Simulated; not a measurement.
**Molecular dynamics, with input and output: B₂SiH₄S (part 1 of 4)**

B₂SiH₄S, computed with UKS PBE0/cc-pVDZ.

It belongs to a series of runs on one base structure; here: dynamics from the highest image of the converged band.

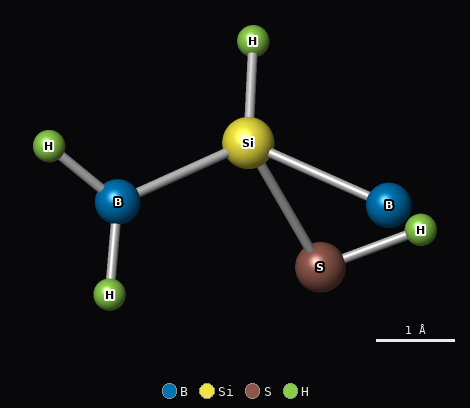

The input geometry (ball-and-stick view, seen at a tilt).

### Input file
```yaml
crystal:
  periodic: [false, false, false]
  atoms:
    - { symbol: B, position_ang: [-0.366471, 1.638457, -0.168869] }
    - { symbol: Si, position_ang: [0.618993, -0.023477, 0.177645] }
    - { symbol: B, position_ang: [-0.245656, -1.489309, 1.403539] }
    - { symbol: S, position_ang: [-0.569189, -1.621927, -0.80819] }
    - { symbol: H, position_ang: [0.186564, 2.705841, -0.071648] }
    - { symbol: H, position_ang: [-1.555153, 1.59162, -0.363985] }
    - { symbol: H, position_ang: [2.07501, -0.173761, -0.137957] }
    - { symbol: H, position_ang: [-0.051898, -2.684544, -0.086436] }
magnetization:
  spin_polarized: true
basis:
  gaussian: { orbitals: cc-pVDZ }
hamiltonian:
  xc: pbe0
md:
  timestep: 0.5
  n_steps: 200
  ensemble: nve
  temperature: 300.0
  initial_velocities: maxwell_boltzmann
  seed: 4555
```

Hardware: 2 threads of Arm Neoverse V2, 24 GiB of memory available, shared host.

Launch command:
```bash
dft run input.yaml --threads 2 --pin off --max-ram 3072MiB --backend cpu --events-out ev --progress --plain --runs-dir out
```

### The program's output
```
Engine: dft, aarch64-unknown-linux-gnu
Functional definition: PBE0
  parameter a = 0.25
  parameter kappa = 0.804
  parameter beta = 0.06672455060314922
  exchange = (1 - a)*pbe_x(kappa = kappa, mu = beta*pi^2/3) + a*exact_x
  correlation = pbe_c(beta = beta)
928 factors; integrals over basis functions are off by at most 3.9e-4 eV
mean field evaluation 1: about -20114.8313 eV, gradient 1.6e1 eV
mean field evaluation 2: about -20112.7151 eV, gradient 2.3e1 eV
mean field evaluation 4: about -20117.1907 eV, gradient 2.7e0 eV
mean field evaluation 8: about -20117.2742 eV, gradient 7.3e-2 eV
mean field evaluation 16: about -20117.2742 eV, gradient 6.7e-5 eV
mean field evaluation 32: about -20117.1778 eV, gradient 2.1e0 eV
mean field -20117.28077035 eV, -739.2964323276 hartree, gradient 1.5e-5 eV, S^2 0.136452; 5 other end points of the search recorded, 0 dependent functions left out
the calculation of the forces begins
reference -20117.28079751 eV, -739.2964333257 hartree; 22, 22 occupied and 62, 62 virtual orbitals, 928 factors
md step     0: t =     0.00 fs  T =   300.0 K  F+E_penalty+E_count = -20117.28077035 eV  E_kin = 0.232668 eV  conserved = -20117.04810235 eV  (123 SCF iters)
these checks for a lower state are left out or cut short: starts, cluster_reference, orbital_swaps, neighbouring_geometries, increment
928 factors; integrals over basis functions are off by at most 4.1e-4 eV
mean field -20117.27695411 eV, -739.2962920835 hartree, gradient 1.5e-5 eV, S^2 0.135120; 0 other end points of the search recorded, 0 dependent functions left out
the calculation of the forces begins
reference -20117.27698128 eV, -739.2962930821 hartree; 22, 22 occupied and 62, 62 virtual orbitals, 928 factors
md step     1: t =     0.50 fs  T =   295.1 K  F+E_penalty+E_count = -20117.27695411 eV  E_kin = 0.228899 eV  conserved = -20117.04805469 eV  (43 SCF iters)
[... from here on the SCF iterations and repeated set-up lines of each step are left out, up to the last step ...]
md step     2: t =     1.00 fs  T =   282.0 K  F+E_penalty+E_count = -20117.26662131 eV  E_kin = 0.218703 eV  conserved = -20117.04791809 eV  (43 SCF iters)
md step     3: t =     1.50 fs  T =   263.3 K  F+E_penalty+E_count = -20117.25192228 eV  E_kin = 0.204202 eV  conserved = -20117.04771979 eV  (47 SCF iters)
md step     4: t =     2.00 fs  T =   243.0 K  F+E_penalty+E_count = -20117.23596153 eV  E_kin = 0.188454 eV  conserved = -20117.04750704 eV  (60 SCF iters)
md step     5: t =     2.50 fs  T =   225.3 K  F+E_penalty+E_count = -20117.22206051 eV  E_kin = 0.174726 eV  conserved = -20117.04733489 eV  (59 SCF iters)
md step     6: t =     3.00 fs  T =   213.6 K  F+E_penalty+E_count = -20117.21290513 eV  E_kin = 0.165657 eV  conserved = -20117.04724861 eV  (56 SCF iters)
md step     7: t =     3.50 fs  T =   209.6 K  F+E_penalty+E_count = -20117.20984493 eV  E_kin = 0.162576 eV  conserved = -20117.04726853 eV  (57 SCF iters)
md step     8: t =     4.00 fs  T =   213.0 K  F+E_penalty+E_count = -20117.21258170 eV  E_kin = 0.165199 eV  conserved = -20117.04738244 eV  (60 SCF iters)
md step     9: t =     4.50 fs  T =   221.5 K  F+E_penalty+E_count = -20117.21935252 eV  E_kin = 0.171801 eV  conserved = -20117.04755176 eV  (60 SCF iters)
md step    10: t =     5.00 fs  T =   231.8 K  F+E_penalty+E_count = -20117.22751809 eV  E_kin = 0.179791 eV  conserved = -20117.04772672 eV  (61 SCF iters)
md step    11: t =     5.50 fs  T =   240.4 K  F+E_penalty+E_count = -20117.23432917 eV  E_kin = 0.186466 eV  conserved = -20117.04786352 eV  (60 SCF iters)
md step    12: t =     6.00 fs  T =   244.6 K  F+E_penalty+E_count = -20117.23761383 eV  E_kin = 0.189679 eV  conserved = -20117.04793493 eV  (59 SCF iters)
md step    13: t =     6.50 fs  T =   242.8 K  F+E_penalty+E_count = -20117.23621146 eV  E_kin = 0.188277 eV  conserved = -20117.04793472 eV  (58 SCF iters)
md step    14: t =     7.00 fs  T =   235.0 K  F+E_penalty+E_count = -20117.23009382 eV  E_kin = 0.182221 eV  conserved = -20117.04787249 eV  (60 SCF iters)
md step    15: t =     7.50 fs  T =   222.4 K  F+E_penalty+E_count = -20117.22022815 eV  E_kin = 0.172461 eV  conserved = -20117.04776750 eV  (60 SCF iters)
md step    16: t =     8.00 fs  T =   207.1 K  F+E_penalty+E_count = -20117.20827866 eV  E_kin = 0.160636 eV  conserved = -20117.04764250 eV  (61 SCF iters)
md step    17: t =     8.50 fs  T =   191.8 K  F+E_penalty+E_count = -20117.19624528 eV  E_kin = 0.148726 eV  conserved = -20117.04751936 eV  (59 SCF iters)
md step    18: t =     9.00 fs  T =   178.8 K  F+E_penalty+E_count = -20117.18610916 eV  E_kin = 0.138692 eV  conserved = -20117.04741702 eV  (57 SCF iters)
md step    19: t =     9.50 fs  T =   170.4 K  F+E_penalty+E_count = -20117.17952092 eV  E_kin = 0.132170 eV  conserved = -20117.04735094 eV  (55 SCF iters)
md step    20: t =    10.00 fs  T =   167.9 K  F+E_penalty+E_count = -20117.17754681 eV  E_kin = 0.130214 eV  conserved = -20117.04733270 eV  (59 SCF iters)
md step    21: t =    10.50 fs  T =   171.6 K  F+E_penalty+E_count = -20117.18048440 eV  E_kin = 0.133116 eV  conserved = -20117.04736796 eV  (64 SCF iters)
md step    22: t =    11.00 fs  T =   180.9 K  F+E_penalty+E_count = -20117.18777410 eV  E_kin = 0.140319 eV  conserved = -20117.04745493 eV  (61 SCF iters)
md step    23: t =    11.50 fs  T =   194.0 K  F+E_penalty+E_count = -20117.19803972 eV  E_kin = 0.150458 eV  conserved = -20117.04758150 eV  (58 SCF iters)
md step    24: t =    12.00 fs  T =   208.3 K  F+E_penalty+E_count = -20117.20929496 eV  E_kin = 0.161571 eV  conserved = -20117.04772382 eV  (60 SCF iters)
md step    25: t =    12.50 fs  T =   221.1 K  F+E_penalty+E_count = -20117.21932503 eV  E_kin = 0.171475 eV  conserved = -20117.04784961 eV  (67 SCF iters)
md step    26: t =    13.00 fs  T =   229.9 K  F+E_penalty+E_count = -20117.22619524 eV  E_kin = 0.178271 eV  conserved = -20117.04792466 eV  (61 SCF iters)
md step    27: t =    13.50 fs  T =   233.2 K  F+E_penalty+E_count = -20117.22877529 eV  E_kin = 0.180851 eV  conserved = -20117.04792403 eV  (61 SCF iters)
md step    28: t =    14.00 fs  T =   231.1 K  F+E_penalty+E_count = -20117.22711289 eV  E_kin = 0.179270 eV  conserved = -20117.04784256 eV  (59 SCF iters)
md step    29: t =    14.50 fs  T =   225.4 K  F+E_penalty+E_count = -20117.22249660 eV  E_kin = 0.174795 eV  conserved = -20117.04770152 eV  (61 SCF iters)
md step    30: t =    15.00 fs  T =   218.7 K  F+E_penalty+E_count = -20117.21712027 eV  E_kin = 0.169576 eV  conserved = -20117.04754407 eV  (61 SCF iters)
md step    31: t =    15.50 fs  T =   214.0 K  F+E_penalty+E_count = -20117.21341307 eV  E_kin = 0.165991 eV  conserved = -20117.04742210 eV  (60 SCF iters)
md step    32: t =    16.00 fs  T =   213.9 K  F+E_penalty+E_count = -20117.21324592 eV  E_kin = 0.165869 eV  conserved = -20117.04737646 eV  (62 SCF iters)
md step    33: t =    16.50 fs  T =   219.1 K  F+E_penalty+E_count = -20117.21731084 eV  E_kin = 0.169890 eV  conserved = -20117.04742074 eV  (62 SCF iters)
md step    34: t =    17.00 fs  T =   228.7 K  F+E_penalty+E_count = -20117.22491517 eV  E_kin = 0.177379 eV  conserved = -20117.04753656 eV  (59 SCF iters)
md step    35: t =    17.50 fs  T =   240.6 K  F+E_penalty+E_count = -20117.23426130 eV  E_kin = 0.186579 eV  conserved = -20117.04768254 eV  (61 SCF iters)
md step    36: t =    18.00 fs  T =   251.8 K  F+E_penalty+E_count = -20117.24307929 eV  E_kin = 0.195268 eV  conserved = -20117.04781137 eV  (64 SCF iters)
md step    37: t =    18.50 fs  T =   259.8 K  F+E_penalty+E_count = -20117.24935421 eV  E_kin = 0.201467 eV  conserved = -20117.04788696 eV  (49 SCF iters)
md step    38: t =    19.00 fs  T =   263.0 K  F+E_penalty+E_count = -20117.25189159 eV  E_kin = 0.203998 eV  conserved = -20117.04789364 eV  (47 SCF iters)
md step    39: t =    19.50 fs  T =   261.4 K  F+E_penalty+E_count = -20117.25057109 eV  E_kin = 0.202734 eV  conserved = -20117.04783690 eV  (50 SCF iters)
md step    40: t =    20.00 fs  T =   256.0 K  F+E_penalty+E_count = -20117.24627253 eV  E_kin = 0.198535 eV  conserved = -20117.04773773 eV  (48 SCF iters)
md step    41: t =    20.50 fs  T =   248.8 K  F+E_penalty+E_count = -20117.24055898 eV  E_kin = 0.192935 eV  conserved = -20117.04762368 eV  (94 SCF iters)
md step    42: t =    21.00 fs  T =   242.0 K  F+E_penalty+E_count = -20117.23524581 eV  E_kin = 0.187724 eV  conserved = -20117.04752157 eV  (46 SCF iters)
md step    43: t =    21.50 fs  T =   237.9 K  F+E_penalty+E_count = -20117.23197328 eV  E_kin = 0.184521 eV  conserved = -20117.04745278 eV  (45 SCF iters)
md step    44: t =    22.00 fs  T =   237.8 K  F+E_penalty+E_count = -20117.23186542 eV  E_kin = 0.184436 eV  conserved = -20117.04742954 eV  (44 SCF iters)
md step    45: t =    22.50 fs  T =   242.2 K  F+E_penalty+E_count = -20117.23532419 eV  E_kin = 0.187869 eV  conserved = -20117.04745532 eV  (44 SCF iters)
md step    46: t =    23.00 fs  T =   250.7 K  F+E_penalty+E_count = -20117.24196974 eV  E_kin = 0.194445 eV  conserved = -20117.04752465 eV  (45 SCF iters)
md step    47: t =    23.50 fs  T =   261.9 K  F+E_penalty+E_count = -20117.25072351 eV  E_kin = 0.203099 eV  conserved = -20117.04762468 eV  (45 SCF iters)
md step    48: t =    24.00 fs  T =   273.7 K  F+E_penalty+E_count = -20117.26001381 eV  E_kin = 0.212277 eV  conserved = -20117.04773669 eV  (45 SCF iters)
md step    49: t =    24.50 fs  T =   284.0 K  F+E_penalty+E_count = -20117.26807661 eV  E_kin = 0.220238 eV  conserved = -20117.04783859 eV  (42 SCF iters)
md step    50: t =    25.00 fs  T =   290.6 K  F+E_penalty+E_count = -20117.27331242 eV  E_kin = 0.225405 eV  conserved = -20117.04790717 eV  (43 SCF iters)
md step    51: t =    25.50 fs  T =   292.3 K  F+E_penalty+E_count = -20117.27465128 eV  E_kin = 0.226728 eV  conserved = -20117.04792314 eV  (42 SCF iters)
md step    52: t =    26.00 fs  T =   288.8 K  F+E_penalty+E_count = -20117.27185529 eV  E_kin = 0.223979 eV  conserved = -20117.04787595 eV  (42 SCF iters)
md step    53: t =    26.50 fs  T =   281.0 K  F+E_penalty+E_count = -20117.26567744 eV  E_kin = 0.217908 eV  conserved = -20117.04776913 eV  (42 SCF iters)
md step    54: t =    27.00 fs  T =   271.0 K  F+E_penalty+E_count = -20117.25779438 eV  E_kin = 0.210170 eV  conserved = -20117.04762389 eV  (40 SCF iters)
md step    55: t =    27.50 fs  T =   261.7 K  F+E_penalty+E_count = -20117.25046515 eV  E_kin = 0.202988 eV  conserved = -20117.04747746 eV  (40 SCF iters)
md step    56: t =    28.00 fs  T =   256.0 K  F+E_penalty+E_count = -20117.24594880 eV  E_kin = 0.198575 eV  conserved = -20117.04737400 eV  (39 SCF iters)
md step    57: t =    28.50 fs  T =   255.9 K  F+E_penalty+E_count = -20117.24582359 eV  E_kin = 0.198474 eV  conserved = -20117.04734964 eV  (40 SCF iters)
md step    58: t =    29.00 fs  T =   261.8 K  F+E_penalty+E_count = -20117.25043501 eV  E_kin = 0.203017 eV  conserved = -20117.04741774 eV  (40 SCF iters)
md step    59: t =    29.50 fs  T =   272.2 K  F+E_penalty+E_count = -20117.25869528 eV  E_kin = 0.211133 eV  conserved = -20117.04756230 eV  (40 SCF iters)
md step    60: t =    30.00 fs  T =   284.4 K  F+E_penalty+E_count = -20117.26833792 eV  E_kin = 0.220596 eV  conserved = -20117.04774156 eV  (39 SCF iters)
md step    61: t =    30.50 fs  T =   294.8 K  F+E_penalty+E_count = -20117.27655667 eV  E_kin = 0.228652 eV  conserved = -20117.04790419 eV  (40 SCF iters)
md step    62: t =    31.00 fs  T =   300.2 K  F+E_penalty+E_count = -20117.28079868 eV  E_kin = 0.232792 eV  conserved = -20117.04800634 eV  (39 SCF iters)
md step    63: t =    31.50 fs  T =   298.4 K  F+E_penalty+E_count = -20117.27944779 eV  E_kin = 0.231424 eV  conserved = -20117.04802425 eV  (39 SCF iters)
md step    64: t =    32.00 fs  T =   289.1 K  F+E_penalty+E_count = -20117.27220256 eV  E_kin = 0.224245 eV  conserved = -20117.04795804 eV  (39 SCF iters)
md step    65: t =    32.50 fs  T =   273.7 K  F+E_penalty+E_count = -20117.26008663 eV  E_kin = 0.212259 eV  conserved = -20117.04782760 eV  (39 SCF iters)
md step    66: t =    33.00 fs  T =   254.6 K  F+E_penalty+E_count = -20117.24514883 eV  E_kin = 0.197485 eV  conserved = -20117.04766388 eV  (40 SCF iters)
md step    67: t =    33.50 fs  T =   235.3 K  F+E_penalty+E_count = -20117.22997843 eV  E_kin = 0.182478 eV  conserved = -20117.04750084 eV  (40 SCF iters)
md step    68: t =    34.00 fs  T =   218.9 K  F+E_penalty+E_count = -20117.21716682 eV  E_kin = 0.169798 eV  conserved = -20117.04736863 eV  (39 SCF iters)
md step    69: t =    34.50 fs  T =   208.3 K  F+E_penalty+E_count = -20117.20882245 eV  E_kin = 0.161533 eV  conserved = -20117.04728982 eV  (39 SCF iters)
md step    70: t =    35.00 fs  T =   204.9 K  F+E_penalty+E_count = -20117.20620486 eV  E_kin = 0.158927 eV  conserved = -20117.04727759 eV  (38 SCF iters)
md step    71: t =    35.50 fs  T =   209.1 K  F+E_penalty+E_count = -20117.20951184 eV  E_kin = 0.162178 eV  conserved = -20117.04733419 eV  (39 SCF iters)
md step    72: t =    36.00 fs  T =   219.7 K  F+E_penalty+E_count = -20117.21783656 eV  E_kin = 0.170384 eV  conserved = -20117.04745228 eV  (37 SCF iters)
md step    73: t =    36.50 fs  T =   234.3 K  F+E_penalty+E_count = -20117.22929278 eV  E_kin = 0.181679 eV  conserved = -20117.04761391 eV  (39 SCF iters)
md step    74: t =    37.00 fs  T =   249.5 K  F+E_penalty+E_count = -20117.24130739 eV  E_kin = 0.193515 eV  conserved = -20117.04779215 eV  (38 SCF iters)
md step    75: t =    37.50 fs  T =   261.9 K  F+E_penalty+E_count = -20117.25105861 eV  E_kin = 0.203105 eV  conserved = -20117.04795316 eV  (39 SCF iters)
md step    76: t =    38.00 fs  T =   268.1 K  F+E_penalty+E_count = -20117.25601790 eV  E_kin = 0.207957 eV  conserved = -20117.04806109 eV  (38 SCF iters)
md step    77: t =    38.50 fs  T =   266.2 K  F+E_penalty+E_count = -20117.25451468 eV  E_kin = 0.206429 eV  conserved = -20117.04808570 eV  (38 SCF iters)
md step    78: t =    39.00 fs  T =   255.5 K  F+E_penalty+E_count = -20117.24620263 eV  E_kin = 0.198191 eV  conserved = -20117.04801182 eV  (36 SCF iters)
md step    79: t =    39.50 fs  T =   237.8 K  F+E_penalty+E_count = -20117.23228221 eV  E_kin = 0.184434 eV  conserved = -20117.04784777 eV  (37 SCF iters)
md step    80: t =    40.00 fs  T =   216.3 K  F+E_penalty+E_count = -20117.21535358 eV  E_kin = 0.167725 eV  conserved = -20117.04762881 eV  (38 SCF iters)
md step    81: t =    40.50 fs  T =   195.3 K  F+E_penalty+E_count = -20117.19885683 eV  E_kin = 0.151446 eV  conserved = -20117.04741060 eV  (36 SCF iters)
md step    82: t =    41.00 fs  T =   179.2 K  F+E_penalty+E_count = -20117.18619929 eV  E_kin = 0.138945 eV  conserved = -20117.04725455 eV  (38 SCF iters)
md step    83: t =    41.50 fs  T =   171.0 K  F+E_penalty+E_count = -20117.17980921 eV  E_kin = 0.132603 eV  conserved = -20117.04720663 eV  (38 SCF iters)
md step    84: t =    42.00 fs  T =   171.7 K  F+E_penalty+E_count = -20117.18043165 eV  E_kin = 0.133151 eV  conserved = -20117.04728019 eV  (38 SCF iters)
md step    85: t =    42.50 fs  T =   179.8 K  F+E_penalty+E_count = -20117.18692198 eV  E_kin = 0.139470 eV  conserved = -20117.04745153 eV  (37 SCF iters)
md step    86: t =    43.00 fs  T =   192.0 K  F+E_penalty+E_count = -20117.19660953 eV  E_kin = 0.148941 eV  conserved = -20117.04766884 eV  (38 SCF iters)
md step    87: t =    43.50 fs  T =   204.0 K  F+E_penalty+E_count = -20117.20609174 eV  E_kin = 0.158221 eV  conserved = -20117.04787113 eV  (38 SCF iters)
md step    88: t =    44.00 fs  T =   211.7 K  F+E_penalty+E_count = -20117.21217283 eV  E_kin = 0.164164 eV  conserved = -20117.04800835 eV  (37 SCF iters)
md step    89: t =    44.50 fs  T =   212.2 K  F+E_penalty+E_count = -20117.21264795 eV  E_kin = 0.164594 eV  conserved = -20117.04805405 eV  (87 SCF iters)
md step    90: t =    45.00 fs  T =   204.7 K  F+E_penalty+E_count = -20117.20673560 eV  E_kin = 0.158729 eV  conserved = -20117.04800696 eV  (38 SCF iters)
md step    91: t =    45.50 fs  T =   189.8 K  F+E_penalty+E_count = -20117.19511223 eV  E_kin = 0.147225 eV  conserved = -20117.04788687 eV  (37 SCF iters)
md step    92: t =    46.00 fs  T =   170.1 K  F+E_penalty+E_count = -20117.17961751 eV  E_kin = 0.131892 eV  conserved = -20117.04772538 eV  (37 SCF iters)
md step    93: t =    46.50 fs  T =   148.5 K  F+E_penalty+E_count = -20117.16276530 eV  E_kin = 0.115208 eV  conserved = -20117.04755711 eV  (36 SCF iters)
md step    94: t =    47.00 fs  T =   128.7 K  F+E_penalty+E_count = -20117.14719732 eV  E_kin = 0.099784 eV  conserved = -20117.04741310 eV  (37 SCF iters)
md step    95: t =    47.50 fs  T =   113.3 K  F+E_penalty+E_count = -20117.13518622 eV  E_kin = 0.087869 eV  conserved = -20117.04731689 eV  (36 SCF iters)
md step    96: t =    48.00 fs  T =   104.4 K  F+E_penalty+E_count = -20117.12825585 eV  E_kin = 0.080974 eV  conserved = -20117.04728220 eV  (35 SCF iters)
md step    97: t =    48.50 fs  T =   102.7 K  F+E_penalty+E_count = -20117.12695475 eV  E_kin = 0.079642 eV  conserved = -20117.04731293 eV  (37 SCF iters)
md step    98: t =    49.00 fs  T =   107.5 K  F+E_penalty+E_count = -20117.13079453 eV  E_kin = 0.083392 eV  conserved = -20117.04740260 eV  (35 SCF iters)
md step    99: t =    49.50 fs  T =   117.1 K  F+E_penalty+E_count = -20117.13835631 eV  E_kin = 0.090821 eV  conserved = -20117.04753488 eV  (36 SCF iters)
md step   100: t =    50.00 fs  T =   128.8 K  F+E_penalty+E_count = -20117.14755533 eV  E_kin = 0.099870 eV  conserved = -20117.04768516 eV  (36 SCF iters)
md step   101: t =    50.50 fs  T =   139.5 K  F+E_penalty+E_count = -20117.15603838 eV  E_kin = 0.108215 eV  conserved = -20117.04782320 eV  (35 SCF iters)
md step   102: t =    51.00 fs  T =   146.7 K  F+E_penalty+E_count = -20117.16166556 eV  E_kin = 0.113747 eV  conserved = -20117.04791835 eV  (36 SCF iters)
md step   103: t =    51.50 fs  T =   148.3 K  F+E_penalty+E_count = -20117.16299213 eV  E_kin = 0.115046 eV  conserved = -20117.04794632 eV  (36 SCF iters)
md step   104: t =    52.00 fs  T =   144.1 K  F+E_penalty+E_count = -20117.15963941 eV  E_kin = 0.111742 eV  conserved = -20117.04789764 eV  (35 SCF iters)
md step   105: t =    52.50 fs  T =   134.9 K  F+E_penalty+E_count = -20117.15243188 eV  E_kin = 0.104649 eV  conserved = -20117.04778296 eV  (35 SCF iters)
md step   106: t =    53.00 fs  T =   123.2 K  F+E_penalty+E_count = -20117.14321856 eV  E_kin = 0.095585 eV  conserved = -20117.04763320 eV  (33 SCF iters)
```

The PBE0/cc-pVDZ dynamics run behind this (8 atoms in its input) took 9.6 min (wall time) on 2 threads of Arm Neoverse V2. The machine was shared, so the time is rough. The program was a development build.
